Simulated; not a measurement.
GeSi: single-point calculation

System: GeSi (slab, 4 atoms in the cell).
Method: DFT, PBE, dispersion d3bj, plane waves, PAW, no spin polarisation.

Figures and captions count atoms from 1; the log counts them from 0 in places.

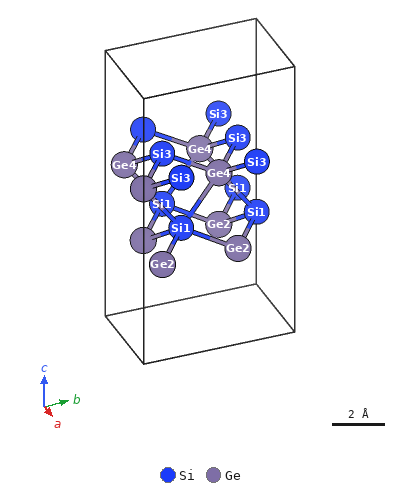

*The structure (ball-and-stick view of the 2 × 2 repeat of the cell, with the vacuum cut short, seen slightly off an axis; atoms are numbered from 1 in the order of the input).*

Near neighbours in the crystal (not all of them lie inside the picture): Si has 5 Ge at 2.45 to 2.73 Å; Ge has 3 Si at 2.45 Å; Si has 3 Ge at 2.43 Å; Ge has 5 Si at 2.43 to 2.73 Å.

The input:
```yaml
crystal:
  lattice:
    - [3.9205605378, 0.0, 0.0]
    - [-1.9602802689, 3.3953050228, 0.0]
    - [0.0, 0.0, 18.6764415326]
  atoms:
    - { symbol: Si, position: [0.3333333333, 0.6666666667, 0.291295167] }
    - { symbol: Ge, position: [0.6666666667, 0.3333333334, 0.2409452567] }
    - { symbol: Si, position: [0.0, 1.5, 0.4401729671] }
    - { symbol: Ge, position: [0.3333333333, 1.1666666666, 0.3931018452] }
basis:
  ecutwfc: 420
kpoints:
  mp_grid: { grid: [9, 9, 1] }
hamiltonian:
  xc: pbe
  dispersion: d3bj
scf:
  occupations: { method: gaussian, width: 0.1 }
  convergence: { dr2_threshold: 1.0e-08 }
output:
  forces: true
  eigenvalues: true
efield:
  axis: 3
  dipole_correction: true
  ramp_width: 0.04
```

Machine: 1 thread of Arm Neoverse V1, 24 GiB of memory available, shared host.

Launch command:
```bash
dft run input.yaml --threads 1 --pin off --max-ram 3072MiB --backend cpu --events-out ev --progress --plain --runs-dir out
```

Output:
```
Engine: dft, aarch64-unknown-linux-gnu
Pseudopotentials: kind: paw
Pseudopotential: Si, paw, valence charge 4, recommended cutoff 420 eV (normal), Si.paw
Pseudopotential: Ge, paw, valence charge 14, recommended cutoff 420 eV (normal), Ge.paw
Functional definition: PBE
  parameter kappa = 0.804
  parameter beta = 0.06672455060314922
  exchange = pbe_x(kappa = kappa, mu = beta*pi^2/3)
  correlation = pbe_c(beta = beta)
Crystal: 4 atoms, lattice volume = 248.611 Å³
Basis set: ecut = 420 eV, 4935 PW (Γ), exchange–correlation on 54×54×250 points (8 copies of the dense FFT grid, shifted against one another)
Bands: 22, of which v1, the nominal top of the filled ones, is band 18 counted from 1 (17 counted from 0)
Symmetry: 2 space group operations
Space group: Cm (ITA 8), of the structure as read, at distance tolerance 6.3e-5 Å
k-points: 25 of 81 (time reversal used)
Non-local potential: Si, projectors of the file, l = 0: 2, l = 1: 2, l = 2: 2
Non-local potential: Ge, projectors of the file, l = 0: 2, l = 1: 2, l = 2: 3, l = 3: 1
PAW form: soft (Blöchl's): semilocal exchange-correlation on the pseudo side does not see the compensation charge
PAW one-centre angular grid: Si, 110 points (default); XC on 64 Gauss nodes
PAW one-centre angular grid: Ge, 590 points (default); XC on 64 Gauss nodes
Initial density: superposition of atomic densities (neutral atoms: chi_scale 0, normalization atom), corrected by the library's trained network
Initial wavefunctions: pseudopotential atomic-orbital guess
Functional: x = pbe(κ = 0.804, μ = 0.2195149727645171), c = pbe(β = 0.06672455060314922)
SCF iter   1: F=—  HF=-9860.505460 eV  |F-HF|=—  |Δ(HF+E_count)|=         —  Δρ=2.60e-3  dr2=3.01e-2  ethr=1.77e-3  p=-0.015 e·Å  D=-1.06e-2 V/Å  ΔV_dip=0.20 eV  dr2_dipole=2.96e-3  V_vac-E_F(+/−)=4.69/4.49 eV  ⟨swp⟩=7.2  Hψ=2850  notcnv=0
efield: sawtooth ramp at fractional position 0.8206 (placed from the atoms, in the widest stretch of the axis that holds none; the zero of the levels goes with the place), width 0.0400; the density the first Hamiltonian is built on has a dipole p = -0.015 e·Å; the dipole correction subtracts the counter field D = -1.06e-2 V/Å, which shifts the + side's vacuum level by +0.20 eV against the − side's; the planar-averaged density in the ramp window peaks in size at 2.2e-5 e/Å³
preconditioner: auto → LDOS  [insulator: Δε(μ)=0.174 eV  Ē_g=7.215 eV  σ=0.100 eV  W_gap=0.66  n_scr=40 (ndim 8)  ℏωp=9.4 eV  f_vac=0.602  D(μ)=0.46/eV (n_scr^D=2)  ε∞_Penn≈2.7  β→1.0]
SCF iter   2: F=—  HF=-9860.506338 eV  |F-HF|=—  |Δ(HF+E_count)|=   8.78e-4  Δρ=1.41e-3  dr2=3.69e-2  ethr=8.35e-5  p=-0.002 e·Å  D=-1.46e-3 V/Å  ΔV_dip=0.03 eV  dr2_dipole=1.00e-2  V_vac-E_F(+/−)=4.76/4.73 eV  ⟨swp⟩=3.0  Hψ=1357  notcnv=0
SCF iter   3: F=—  HF=-9860.502804 eV  |F-HF|=—  |Δ(HF+E_count)|=   3.53e-3  Δρ=7.38e-4  dr2=1.24e-2  ethr=8.35e-5  p=-0.019 e·Å  D=-1.41e-2 V/Å  ΔV_dip=0.26 eV  dr2_dipole=3.84e-3  V_vac-E_F(+/−)=4.77/4.51 eV  ⟨swp⟩=2.3  Hψ=834  notcnv=0
SCF iter   4: F=—  HF=-9860.501319 eV  |F-HF|=—  |Δ(HF+E_count)|=   1.49e-3  Δρ=2.20e-4  dr2=8.68e-4  ethr=3.43e-5  p=-0.013 e·Å  D=-9.72e-3 V/Å  ΔV_dip=0.18 eV  dr2_dipole=2.12e-4  V_vac-E_F(+/−)=4.75/4.57 eV  ⟨swp⟩=1.8  Hψ=573  notcnv=0
SCF iter   5: F=—  HF=-9860.501189 eV  |F-HF|=—  |Δ(HF+E_count)|=   1.30e-4  Δρ=4.21e-5  dr2=3.87e-5  ethr=2.41e-6  p=-0.012 e·Å  D=-8.97e-3 V/Å  ΔV_dip=0.17 eV  dr2_dipole=1.56e-5  V_vac-E_F(+/−)=4.75/4.58 eV  ⟨swp⟩=2.3  Hψ=777  notcnv=0
SCF iter   6: F=—  HF=-9860.501187 eV  |F-HF|=—  |Δ(HF+E_count)|=   1.38e-6  Δρ=1.29e-5  dr2=1.53e-6  ethr=1.08e-7  p=-0.012 e·Å  D=-8.66e-3 V/Å  ΔV_dip=0.16 eV  dr2_dipole=1.01e-8  V_vac-E_F(+/−)=4.75/4.59 eV  ⟨swp⟩=2.0  Hψ=673  notcnv=0
SCF iter   7: F=—  HF=-9860.501174 eV  |F-HF|=—  |Δ(HF+E_count)|=   1.34e-5  Δρ=4.47e-6  dr2=1.74e-7  ethr=4.25e-9  p=-0.012 e·Å  D=-8.69e-3 V/Å  ΔV_dip=0.16 eV  dr2_dipole=4.73e-8  V_vac-E_F(+/−)=4.75/4.59 eV  ⟨swp⟩=2.1  Hψ=728  notcnv=0
SCF iter   8: F=-9860.501174 eV  HF=-9860.501174 eV  |F-HF|=5.07e-9  |Δ(HF+E_count)|=  6.95e-10  Δρ=1.37e-6  dr2=6.53e-9  ethr=2.78e-11  p=-0.012 e·Å  D=-8.67e-3 V/Å  ΔV_dip=0.16 eV  dr2_dipole=3.51e-10  V_vac-E_F(+/−)=4.75/4.59 eV  ⟨swp⟩=5.6  Hψ=3108  notcnv=0
SCF 1 converged in 8 iterations: F = -9860.501174 eV  dr2 = 6.53e-9
  greatest PAW one-centre occupation: 0.998 electrons in one spin orbital (limit 2), on the Ge atom at site 1 (counted from 0), in its partial waves of l = 2
SCF converged after 8 iterations
Free energy (F): -9860.501174 eV
Harris-Foulkes:  -9860.501174 eV  (|F-HF|=5.07e-9)
Internal energy: -9860.498724 eV  (E = F + TS)
E sigma→0 (E₀):  -9860.499949 eV
Entropy (-TS):   -0.002450 eV (-0.612 meV/atom)
Fermi energy:    -0.524793 eV
Dipole field:    D = -0.008648 V/Å  (p = -0.011881 e·Å, saw-weighted, corrected)
Work function:   Φ+ = 4.7478 eV   Φ− = 4.5863 eV
Levels:          The Fermi level and band energies are counted from a zero that moves with the ramp; work functions are not
--- Per-component energies (eV) ---
  E_band       = -584.887006
  E_kinetic    = 298.614185
  E_local      = -19185.510846  (includes V_loc(G=0)·N_el)
  E_nonlocal   = 886.478284
  E_hartree    = 9130.216495
  E_xc         = -259.521597
  E_vxc        = -219.749243  (∫ρ·V_xc dr)
  E_paw        = -5061.728247  (= ΣΔE_a)
  E_vpaw       = -625.083381  (= ΣTr[D̂ρ^β])
  E_aug_tail   = 0.000610  (compensation charges beyond the density's cutoff)
  E_efield     = 0.000051  (sawtooth field / dipole correction)
  E_vefield    = -0.073804  (∫n·V_field dr)
  E_ewald      = 4331.929537
  E_disp       = -0.977196  (pairwise vdW)
  E_smearing   = -0.002450  (= −TS)
  E_closure    = -0.000000  (closes the sum)
  Σ components = -9860.501174   (vs F -9860.501174, Δ=0.00e0)
--- Forces (eV/Å), atoms counted from 1 ---
  atom   1  Si    -0.42953163    -0.24799020    -0.00118445
  atom   2  Ge    -0.04565498    -0.02635892     0.00300699
  atom   3  Si     0.10341140     0.05970460     0.00039655
  atom   4  Ge     0.37177378     0.21464369    -0.00222594
  max |Σ_I F_I| component: 6.85e-6 eV/Å
--- Band table (eV; the first three rows and the last of 25) ---
  k-point 0: bands = ["-25.0421", "-25.0398", "-25.0110", "-24.9821", "-24.9763", "-24.7381", "-24.7359", "-24.6922", "-24.6525", "-24.6389", "-12.7342", "-10.7729", "-5.7683", "-2.1794", "-1.9956", "-1.4125", "-0.8035", "-0.4025", "0.6092", "1.2142", "1.5856", "2.4000"]
  k-point 1: bands = ["-25.0415", "-25.0402", "-25.0112", "-24.9814", "-24.9761", "-24.7385", "-24.7353", "-24.6920", "-24.6520", "-24.6388", "-12.5881", "-10.6348", "-5.6705", "-3.5913", "-1.9777", "-1.5932", "-1.2619", "-1.0394", "1.3892", "1.6731", "1.8003", "2.2968"]
  k-point 2: bands = ["-25.0417", "-25.0393", "-25.0115", "-24.9803", "-24.9751", "-24.7393", "-24.7341", "-24.6916", "-24.6508", "-24.6385", "-12.1542", "-10.2291", "-5.7197", "-5.1145", "-3.4013", "-2.0283", "-1.7903", "-1.1269", "0.8787", "1.6159", "1.7651", "2.9931"]
  k-point 24: bands = ["-25.0404", "-25.0382", "-25.0151", "-24.9811", "-24.9687", "-24.7369", "-24.7353", "-24.6897", "-24.6544", "-24.6333", "-10.6033", "-9.1305", "-7.4982", "-7.1974", "-4.3165", "-2.8507", "-2.3205", "-1.9538", "-0.0499", "0.8196", "2.5478", "2.7308"]
```

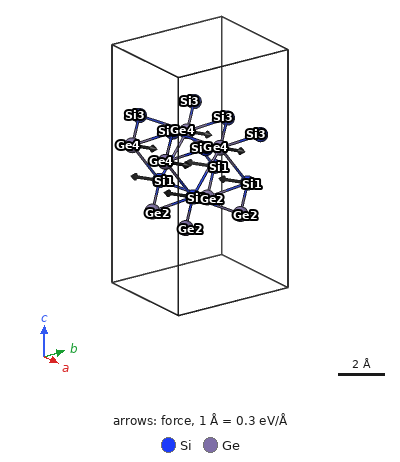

*Forces on the atoms as black arrows (ball-and-stick view of the 2 × 2 repeat of the cell, with the vacuum cut short, seen slightly off an axis; atoms are numbered from 1 in the order of the input).*

The largest act on Si1 (0.50 eV/Å); Ge4 (0.43 eV/Å). The geometry is not a stationary point of this energy.

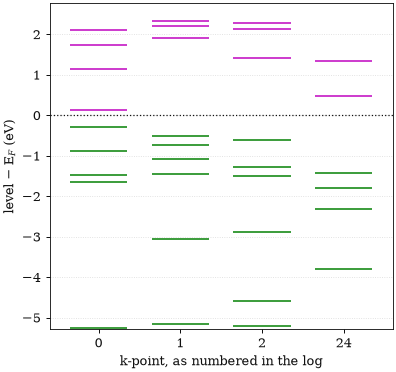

*Kohn–Sham levels near the Fermi level (dotted) at the few k-points that the log prints; levels within 0.02 eV of each other stand side by side.*

The system is metallic on the full mesh.

Results in brief:

| quantity | value |
| --- | --- |
| outcome | converged |
| electrons treated | 36 |
| free energy | −9860.5012 eV |
| Fermi energy | −0.525 eV |
| gap on the k-point mesh | none (metallic) |
| largest force (length of the vector) | 0.496 eV/Å |
| wall time | 11 s |
| peak memory | 0.43 GiB |

Settings chosen away from the usual ones: scf.convergence.dr2_threshold set to 1e-08.
